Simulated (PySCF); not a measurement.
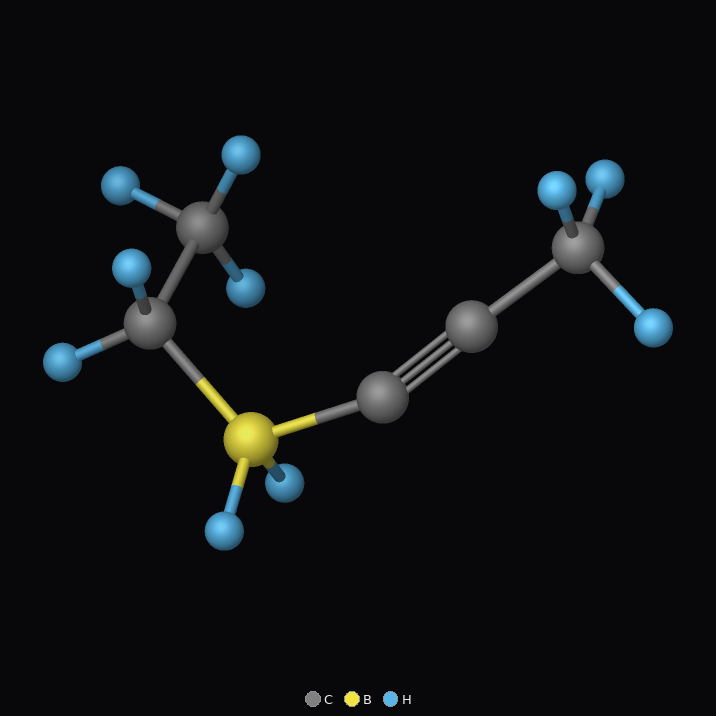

Charge −1, singlet. Geometry: a frame of a GFN2-xTB molecular-dynamics simulation, not a minimum. Method: PBE0/pcSseg-1, gas phase (PySCF 2.14.0).

Question: Estimate the HOMO energy (Kohn–Sham orbital).

Answer: −1.43 eV.

Cost: the PBE0/pcSseg-1 NMR shielding run behind this (16 atoms in its input) took 57 s (wall time) on one thread (processor not recorded).
